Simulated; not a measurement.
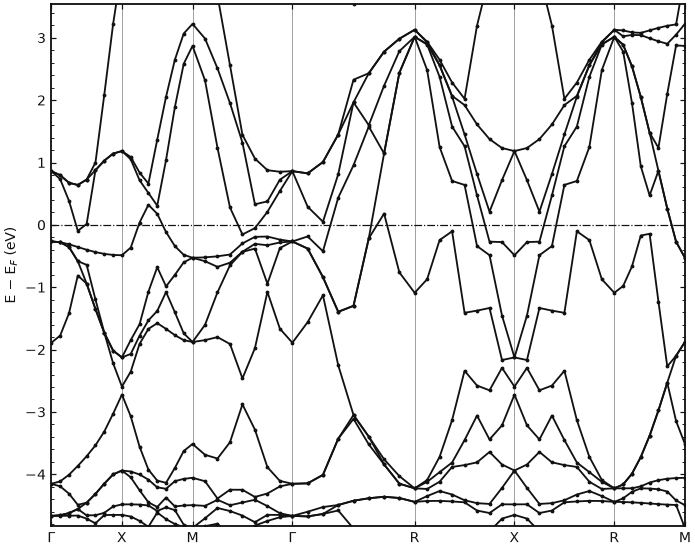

Band structure. Energies are counted from the Fermi level. The path runs straight from each named point to the next.

Which Bravais lattice do the labels of the path belong to?

A simple cubic lattice: the path Γ–X–M–Γ–R–X–R–M runs through the special points of its Brillouin zone.

System: ZnAgP$_{3}$, space group Pm-3m (No. 221), 5 atoms in the cell; a = 4.23 Å, b = 4.23 Å, c = 4.23 Å, α = 90.00°, β = 90.00°, γ = 90.00°.

Level of theory: DFT with r2SCAN, PAW plane waves, no spin polarisation, 8×8×8 k mesh, Fermi-Dirac smearing of 0.026 eV.

Does this material conduct, going by its bands?

A metal: 4 bands cross the Fermi level along this path.

Which levels at R lie nearest to the Fermi level?

At R the nearest levels lie 1.09 eV below and 3.02 eV above the Fermi level.

On which lines of the path do bands cross the Fermi level?

Bands cross the Fermi level on every line of the path.

The structure was built from a prototype or by substitution, so it need not be a known phase. The cell is at 34 GPa in this functional.

Time and hardware: the run behind this (5 atoms in its input) took 60 s (wall time) on one thread (processor not recorded). The program was a development build.
